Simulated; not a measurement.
C₂H₆O₂Si (SMILES C=C[SiH](O)O)

```yaml
atoms:
  - { symbol: C, position_ang: [-1.5935, 0.2119, -0.9362] }
  - { symbol: C, position_ang: [-0.9245, -0.5786, -0.0885] }
  - { symbol: O, position_ang: [0.5367, -1.7213, -2.3042] }
  - { symbol: O, position_ang: [0.3283, -3.0793, 0.1079] }
  - { symbol: Si, position_ang: [0.5201, -1.6075, -0.6432] }
  - { symbol: H, position_ang: [-1.3102, 0.2811, -1.9931] }
  - { symbol: H, position_ang: [-2.4454, 0.8253, -0.6219] }
  - { symbol: H, position_ang: [-1.2424, -0.6118, 0.9616] }
  - { symbol: H, position_ang: [1.8494, -1.0251, -0.3140] }
  - { symbol: H, position_ang: [-0.2732, -2.0577, -2.7009] }
  - { symbol: H, position_ang: [1.0647, -3.6933, 0.0326] }
```

Geometry: PBE0-D3(BJ)/def2-SVP.

All numbers below come from isolated molecule in a Gaussian basis; Kohn-Sham density functional theory, functional PBE0.

**Predict the electron density and electron localisation function between the atoms.**

C–C (1.34 Å): ρ is about 2.3 e/Å³ halfway; the ELF peaks at about 0.90 between the atoms; a short, multiple covalent bond.
C–Si (1.86 Å): ρ at the midpoint is about 1 e/Å³; the ELF peaks at about 0.95 between the atoms; a covalent bond.
C–H (1.10 Å): ρ at the midpoint is about 2 e/Å³; the ELF climbs to about 1 towards the hydrogen, as it does in any bond to H; an ordinary covalent bond to hydrogen.

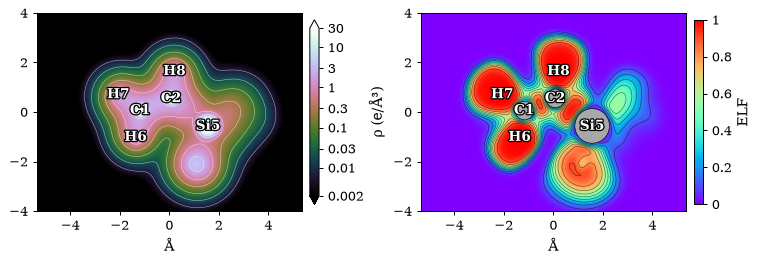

Computed electron density and electron localisation function on the plane of atoms C1, C2 and Si5, in this order. Grey discs cover the atomic cores in the ELF map. 

The run behind this (11 atoms in its input) took 9.3 s of wall time on 2 threads of Arm Neoverse V1. Command: `dft run input.yaml --threads 2 --pin off --max-ram 4350MiB --events-out events.jsonl --progress --plain --runs-dir runs`. The host was shared with other jobs. The program was a development build.
